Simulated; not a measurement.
## Molecular dynamics, with input and output: C4H8OSi (part 6 of 6)

C4H8OSi; RKS PBE0-D4/STO-3G. It belongs to a series of runs on one base structure; here: dynamics from the last frame of an earlier run.

Geometry of the input (Å):
```
O  -2.7854  -0.9468  0.7131
Si -1.3234  -1.4944  -0.0995
C  0.1249  -0.2837  0.0148
C  1.4128  -0.4119  0.2507
C  1.6938  1.0828  0.1051
C  0.1821  1.2196  -0.2069
H  -2.9114  -0.0191  0.3825
H  -0.8964  -2.7097  0.5513
H  -1.6176  -1.6781  -1.5111
H  2.0775  -1.2241  0.3862
H  2.0019  1.6401  0.9662
H  2.3497  1.3514  -0.7655
H  -0.4350  1.8388  0.4394
H  -0.0506  1.4886  -1.2471
```

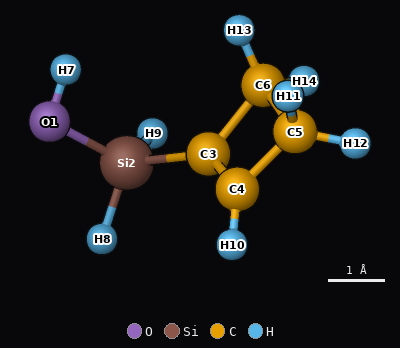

*The geometry at step 227 of the log (ball-and-stick view, seen at a tilt; atoms are numbered from 1 in the order of the input).*

Trajectory as extended XYZ, continued
```
14
Properties=species:S:1:pos:R:3:forces:R:3 step=200 time_fs=100.0 energy=-14021.04897 temperature=294.9
O    -2.5894   -1.0869    0.9498   -0.5585   1.4301   0.8171
Si   -1.4218   -1.4217   -0.2314    0.7690  -0.1598  -0.7874
C     0.0836   -0.3082   -0.0965    1.8545  -1.0241   1.1728
C     1.3375   -0.3470    0.4929   -1.1919  -0.9767   0.9721
C     1.6644    1.1173    0.2027    0.7910  -1.3437   1.3917
C     0.2912    1.1457   -0.5024   -0.5848   1.1079   0.3129
H    -2.5911   -0.0570    1.1212    0.1596  -1.3931  -0.5205
H    -1.1124   -2.8317   -0.0120    0.0723   0.3997  -0.0846
H    -1.9277   -1.2832   -1.6060    0.0426   0.0361   0.4893
H     1.9155   -1.0320    1.2168   -1.1391   0.7153  -1.5699
H     1.8267    1.6425    1.1765   -0.4724   0.3860  -0.9134
H     2.5479    1.2137   -0.4107    0.6134   0.5542  -0.6637
H    -0.3784    1.8516    0.0014   -0.4070   0.1765  -0.0892
H     0.3063    1.3735   -1.5670    0.0512   0.0916  -0.5271
14
Properties=species:S:1:pos:R:3:forces:R:3 step=205 time_fs=102.5 energy=-14020.99802 temperature=262.0
O    -2.5766   -1.0930    0.9575   -0.7579   0.6006   0.7254
Si   -1.4321   -1.4211   -0.2348    1.6819  -0.0708   0.3399
C     0.0879   -0.3018   -0.1053    1.9210  -1.3854   1.8607
C     1.3411   -0.3379    0.5068   -2.9163  -0.1849  -0.7501
C     1.6627    1.1050    0.2032    0.8006  -0.2680   2.4996
C     0.2936    1.1528   -0.5020   -0.3354   0.8323  -1.6876
H    -2.6362   -0.0813    1.1013    0.2073  -0.5085  -0.3920
H    -1.1499   -2.8323   -0.0195    0.1527   0.3044  -0.0606
H    -1.8593   -1.2744   -1.5765   -0.6266   0.1752  -0.8129
H     1.9301   -0.9976    1.1467   -0.1659  -0.5975  -0.1416
H     1.7815    1.6607    1.2000   -0.2477  -0.1300  -1.8166
H     2.5708    1.1506   -0.3770    0.6664   0.8957  -0.7522
H    -0.3831    1.8720   -0.0413   -0.4744   0.3174   0.1018
H     0.3132    1.3365   -1.6119    0.0942   0.0196   0.8861
14
Properties=species:S:1:pos:R:3:forces:R:3 step=209 time_fs=104.5 energy=-14021.02022 temperature=276.7
O    -2.5682   -1.0963    0.9656   -0.4900  -1.4507   0.3304
Si   -1.4379   -1.4207   -0.2372    1.8957   0.2822   0.4953
C     0.0981   -0.3015   -0.1059    1.0683  -1.2372   1.7956
C     1.3342   -0.3316    0.5159   -3.3910   0.4373  -1.6236
C     1.6644    1.0938    0.2117    1.6852  -0.0407   0.0688
C     0.2942    1.1615   -0.5069   -0.5157   0.6513  -1.3720
H    -2.6643   -0.1228    1.0682   -0.0422   1.6475  -0.0801
H    -1.1735   -2.8201   -0.0281    0.2575  -0.0836  -0.0171
H    -1.8286   -1.2605   -1.5814   -0.7790   0.2070  -0.9793
H     1.9315   -0.9913    1.0791    0.7537  -1.6768   0.9170
H     1.7343    1.6734    1.1476    0.1697   0.4756  -0.3654
H     2.6154    1.1371   -0.3807   -0.8031   0.8099   0.1958
H    -0.4059    1.9003   -0.0722    0.0546  -0.1697  -0.0864
H     0.3227    1.3083   -1.6172    0.1363   0.1478   0.7208
14
Properties=species:S:1:pos:R:3:forces:R:3 step=214 time_fs=107.0 energy=-14021.12161 temperature=341.1
O    -2.5595   -1.1042    0.9771   -0.6769   0.2281   0.4781
Si   -1.4416   -1.4196   -0.2396    1.8245   0.7212  -0.8112
C     0.1147   -0.3065   -0.0990   -1.2383  -0.6299   0.7854
C     1.3121   -0.3231    0.5213    0.0118  -1.7638   0.3474
C     1.6737    1.0797    0.2220    1.1258   0.5167  -2.0009
C     0.2926    1.1751   -0.5183   -0.3318  -0.2013   0.3501
H    -2.7005   -0.1026    1.0205    0.0618   0.0776  -0.1694
H    -1.1891   -2.8104   -0.0398    0.3131  -0.4066   0.0008
H    -1.8295   -1.2330   -1.6316   -0.4448   0.0529   0.2688
H     1.9608   -1.0586    1.0326   -0.6547  -0.0074  -0.1268
H     1.6852    1.7192    1.0719    0.4593   1.0896   1.3261
H     2.6297    1.1620   -0.3758   -1.0875   0.4675   0.4257
H    -0.4301    1.9257   -0.1153    0.4436  -0.4768  -0.0985
H     0.3422    1.2820   -1.5947    0.1941   0.3324  -0.7755
14
Properties=species:S:1:pos:R:3:forces:R:3 step=218 time_fs=109.0 energy=-14021.03741 temperature=287.6
O    -2.5544   -1.1104    0.9874   -0.9089   1.9388   0.3867
Si   -1.4417   -1.4177   -0.2426    1.6859   0.5568  -1.5199
C     0.1242   -0.3129   -0.0904   -3.1176   0.0305  -0.3027
C     1.2934   -0.3218    0.5261    2.6668  -2.8888   1.5130
C     1.6850    1.0705    0.2242   -0.7975   2.3747  -0.1205
C     0.2903    1.1853   -0.5269    0.4511  -1.3138   0.3992
H    -2.7273   -0.0751    0.9763    0.2963  -1.5769  -0.0757
H    -1.1884   -2.8181   -0.0493    0.2576  -0.1892  -0.0560
H    -1.8506   -1.2082   -1.6651   -0.1591  -0.0757   1.0878
H     1.9633   -1.1207    0.9958   -1.3965   1.0766  -0.4839
H     1.6646    1.7956    1.0570    0.4920  -0.3430   0.2202
H     2.5984    1.2033   -0.3562    0.2533   0.2215  -0.3958
H    -0.4329    1.9277   -0.1534    0.1309  -0.0841   0.1948
H     0.3657    1.2742   -1.6017    0.1456   0.2727  -0.8472
14
Properties=species:S:1:pos:R:3:forces:R:3 step=223 time_fs=111.5 energy=-14021.02381 temperature=278.5
O    -2.5508   -1.1124    1.0015   -0.3249   0.6508  -0.0814
Si   -1.4386   -1.4144   -0.2491    1.3445  -0.1494  -0.9556
C     0.1220   -0.3205   -0.0812   -3.5033   0.8875  -0.9382
C     1.2814   -0.3322    0.5383    2.4310  -1.2748   0.6291
C     1.6952    1.0697    0.2268   -2.1198   3.2748   1.1416
C     0.2897    1.1919   -0.5368    1.3067  -2.1690  -0.8524
H    -2.7472   -0.1133    0.9181   -0.0379  -0.2298   0.1147
H    -1.1742   -2.8351   -0.0647    0.1503   0.3327  -0.1620
H    -1.8858   -1.1811   -1.6510   -0.0715  -0.0901   0.9801
H     1.8999   -1.1488    0.9304   -0.2349   0.0764   0.4529
H     1.6650    1.8682    1.0481    0.4218  -1.5954  -0.5441
H     2.5757    1.2661   -0.3549    0.9757  -0.1139  -0.8230
H    -0.4316    1.9281   -0.1896   -0.2431   0.3460   0.4051
H     0.4014    1.2779   -1.6454   -0.0946   0.0541   0.6331
14
Properties=species:S:1:pos:R:3:forces:R:3 step=227 time_fs=113.5 energy=-14021.05463 temperature=298.8
O    -2.5489   -1.1120    1.0127    0.4304  -1.1959  -0.2625
Si   -1.4340   -1.4118   -0.2558    1.0392  -0.5677   0.3183
C     0.1081   -0.3236   -0.0769   -2.0669   1.4051  -0.7026
C     1.2804   -0.3454    0.5505    0.2406   1.0732  -0.9955
C     1.6963    1.0804    0.2323   -0.9736   2.0980  -0.5914
C     0.2936    1.1898   -0.5471    0.9407  -1.7618  -0.4965
H    -2.7642   -0.1572    0.8751   -0.5391   1.6078   0.0193
H    -1.1560   -2.8368   -0.0836    0.1143   0.4634  -0.1983
H    -1.9177   -1.1629   -1.5988   -0.2578   0.0328   0.0690
H     1.8361   -1.1662    0.8946    1.1879  -1.4887   1.3445
H     1.6834    1.8650    1.0229    0.2374  -0.8841   0.3310
H     2.5935    1.3116   -0.3853   -0.3121  -0.6569   0.1055
H    -0.4380    1.9401   -0.2028    0.1566  -0.0659   0.1553
H     0.4270    1.2840   -1.6605   -0.1977  -0.0595   0.9039
14
Properties=species:S:1:pos:R:3:forces:R:3 step=232 time_fs=116.0 energy=-14021.12342 temperature=342.6
O    -2.5453   -1.1145    1.0256    0.1702   0.4852  -0.6665
Si   -1.4263   -1.4097   -0.2633    0.5625  -0.3589   1.4821
C     0.0821   -0.3211   -0.0745    0.3072   1.6055  -0.1533
C     1.2806   -0.3582    0.5614   -0.3837   0.1745  -1.3125
C     1.6936    1.1020    0.2355   -0.2092  -0.5834  -2.5330
C     0.3022    1.1796   -0.5612    0.0949  -0.9075   1.4184
H    -2.8100   -0.1445    0.8244   -0.0703  -0.2562   0.2991
H    -1.1266   -2.8166   -0.1174    0.1590   0.0707  -0.1469
H    -1.9729   -1.1377   -1.5345   -0.4913   0.1756  -0.9600
H     1.8094   -1.2511    0.9148    0.2817   0.3529   0.6316
H     1.7185    1.8233    1.0175    0.0371   0.7084   1.7113
H     2.5981    1.3333   -0.4162   -0.9637  -0.8484   0.6972
H    -0.4357    1.9492   -0.2121    0.5748  -0.5454  -0.1344
H     0.4495    1.2886   -1.6394   -0.0692  -0.0730  -0.3332
14
Properties=species:S:1:pos:R:3:forces:R:3 step=236 time_fs=118.0 energy=-14021.11487 temperature=337.3
O    -2.5418   -1.1157    1.0343   -0.1312   1.4975  -0.9525
Si   -1.4193   -1.4086   -0.2673   -0.2998   0.2536   1.1586
C     0.0618   -0.3134   -0.0733    1.8407   1.3812   0.2294
C     1.2793   -0.3673    0.5655   -0.5349  -0.8010  -1.1531
C     1.6902    1.1183    0.2303   -0.8523  -1.1835  -0.5617
C     0.3098    1.1678   -0.5682    0.0160  -0.6161   1.9721
H    -2.8517   -0.1355    0.7954    0.3990  -1.4814   0.5408
H    -1.0964   -2.7963   -0.1510    0.2095  -0.3547  -0.0786
H    -2.0361   -1.1111   -1.5184   -0.1878   0.0460  -0.6151
H     1.8049   -1.3125    0.9612   -0.5636   1.9801  -0.1414
H     1.7486    1.8098    1.0756   -0.1330   0.0427   0.4174
H     2.5653    1.3158   -0.4149    0.0329  -0.4500   0.1057
H    -0.4120    1.9361   -0.2238    0.1956  -0.2108  -0.0270
H     0.4639    1.2891   -1.6311    0.0090  -0.1035  -0.8947
14
Properties=species:S:1:pos:R:3:forces:R:3 step=241 time_fs=120.5 energy=-14021.06868 temperature=307.6
O    -2.5376   -1.1130    1.0420    0.5866  -0.3006  -0.6766
Si   -1.4113   -1.4066   -0.2703   -1.4884   0.6727   0.2549
C     0.0448   -0.2979   -0.0706    2.7665   0.6421   0.5058
C     1.2749   -0.3814    0.5651   -1.4367   0.6017  -1.5094
C     1.6819    1.1332    0.2225   -1.3108  -1.7303   2.3907
C     0.3197    1.1504   -0.5690    0.3468  -0.1743   0.3064
H    -2.8861   -0.1915    0.7853   -0.0487   0.0678   0.1206
H    -1.0479   -2.7888   -0.1970    0.1263  -0.3149  -0.0222
H    -2.1214   -1.0770   -1.5253    0.5572  -0.2701   0.4275
H     1.7730   -1.2907    1.0137   -0.2440   1.3108  -0.0945
H     1.7781    1.7908    1.1608   -0.3669  -0.8211  -1.5810
H     2.5331    1.2722   -0.4121    1.2428   0.0795  -0.6300
H    -0.3762    1.9128   -0.2381   -0.5710   0.5287   0.2256
H     0.4809    1.2830   -1.6591   -0.1596  -0.2921   0.2823
14
Properties=species:S:1:pos:R:3:forces:R:3 step=245 time_fs=122.5 energy=-14021.03276 temperature=284.7
O    -2.5329   -1.1113    1.0464    1.3418  -1.9273  -0.2426
Si   -1.4070   -1.4040   -0.2721   -1.7904   0.5319   0.0366
C     0.0408   -0.2830   -0.0668    2.4533  -0.2298   0.4303
C     1.2665   -0.3907    0.5594   -2.1068   2.9088  -2.0562
C     1.6710    1.1389    0.2235    0.3339  -2.7742   1.3284
C     0.3285    1.1360   -0.5680   -0.2234   0.9970  -0.5016
H    -2.9146   -0.2388    0.7836   -0.6373   1.5101  -0.3775
H    -1.0037   -2.7957   -0.2349   -0.0757   0.1442   0.0257
H    -2.1686   -1.0600   -1.5171    0.8726  -0.3788   0.7112
H     1.7373   -1.2175    1.0532    0.6871  -0.6434   0.7402
H     1.7869    1.7456    1.1713   -0.3849  -0.2223  -1.2510
H     2.5516    1.2383   -0.4309    0.1540   0.1390   0.2354
H    -0.3676    1.9123   -0.2417   -0.4013   0.2786   0.0506
H     0.4885    1.2664   -1.6749   -0.2229  -0.3339   0.8705
14
Properties=species:S:1:pos:R:3:forces:R:3 step=250 time_fs=125.0 energy=-14021.04523 temperature=292.2
O    -2.5229   -1.1145    1.0507    0.3354  -0.1562  -0.4929
Si   -1.4049   -1.3999   -0.2742   -1.1559   0.3307   0.4599
C     0.0461   -0.2658   -0.0604    0.5246  -1.2744  -0.2352
C     1.2474   -0.3898    0.5438   -0.2115   2.5725  -0.4359
C     1.6594    1.1329    0.2292    1.7793  -4.1857  -1.7258
C     0.3381    1.1229   -0.5684   -1.3356   2.4215   0.1159
H    -2.9757   -0.2357    0.7659    0.3602  -0.4522   0.0690
H    -0.9534   -2.7954   -0.2805   -0.2995   0.5208   0.1181
H    -2.1828   -1.0580   -1.4730    0.6270  -0.2256   0.0849
H     1.7256   -1.1553    1.1392    0.3159  -0.5153   0.3103
H     1.7789    1.6861    1.1314   -0.1509   1.3428   1.0000
H     2.5783    1.2035   -0.4385   -0.9853   0.1916   1.0233
H    -0.3744    1.9221   -0.2453    0.2410  -0.4475  -0.2744
H     0.4873    1.2292   -1.6548   -0.0448  -0.1231  -0.0172
```

Results in brief

- outcome: finished
- mean temperature over the second half: 295 K
- trajectory: 250 steps, 125 fs
- ensemble: nve
- temperature in the input: 400.0 K
- time step: 0.5 fs
- potential energy (last step): −14021.0452 eV
- mean-field energy (last step): −14020.7817 eV
- largest force (length of the vector) (last step): 4.865 eV/Å
- hardware: 1 thread of Arm Neoverse V1, 24 GiB of memory available, shared host
- wall time: 10 min
- peak memory: 0.21 GiB

Notes

So short a trajectory is not equilibrated.
